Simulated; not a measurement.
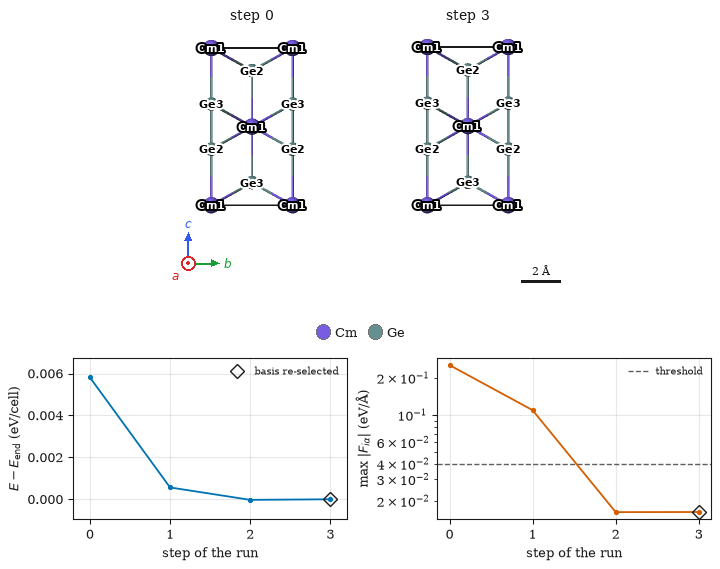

First and last geometry of a relaxation of solid CmGe₂ (built on the MoSi2 type) (coarse preliminary run), with the history of the run. Style: ball-and-stick. Shown: the conventional cell (2 times the calculation's cell), along the a axis. Lengths and directions refer to the drawn axes.

Case: volume 24.438 Å^3/atom.

Theory: DFT PBE+U, scalar-relativistic, plane waves, PAW. (plane-wave cutoff 420 eV; k-point mesh 6 × 6 × 6; occupations gaussian; smearing width 0.05 eV; U Cm 2.0 eV; collinear spin; cell relaxed at fixed volume; force threshold 0.04 eV/Å; at most 40 steps)

Q: Read the history and describe the run.

A: It converged. The energy falls by 5.8 meV per cell of the calculation in 2 accepted moves (3 points after the start). The largest force component goes from 0.25 to 0.016 eV/Å. Pressure: 0.32 GPa at the start and −0.18 GPa at the end. The SCF was repeated once at an unchanged geometry on a basis and grid sized afresh for the cell, which shifted the energy by less than 0.05 meV per cell of the calculation at most. The largest moves relative to the cell, 0.011 Å, are those of Ge2 and Ge3. Ge2 goes along −c. Cm stays in place. The drawn cell changes at constant volume: a = b 4.230 → 4.217 Å (−0.3 %), c 8.194 → 8.247 Å (+0.6 %). Among the contacts that change: Ge2–Ge3 2.354 → 2.391 Å, Cm1–Ge2 2.920 → 2.928 Å. The space group stays I4/mmm (No. 139). The run may lie on a higher electronic state than the lowest, so the end point isn't shown to be the ground-state structure.

```
step  E − E(0), meV/atom  largest force component, eV/Å  pressure, GPa                      note
   0                0.00                         0.2541           0.32                          
   1               -1.75                         0.1094          -0.06                          
   2               -1.95                         0.0163          -0.18                          
   3               -1.94                         0.0163          -0.18  same geometry, new basis
```

Timing: the PBE+U fixed-volume relaxation behind this (3 atoms in its input) needed 29 s of wall time on 2 threads of Arm Neoverse V1, with a peak memory of 0.52 GiB. Command: `dft run input.yaml --threads 2 --pin off --max-ram 3072MiB --backend cpu --events-out ev --progress --plain --runs-dir out`. The host was shared with other jobs. The program was a development build.
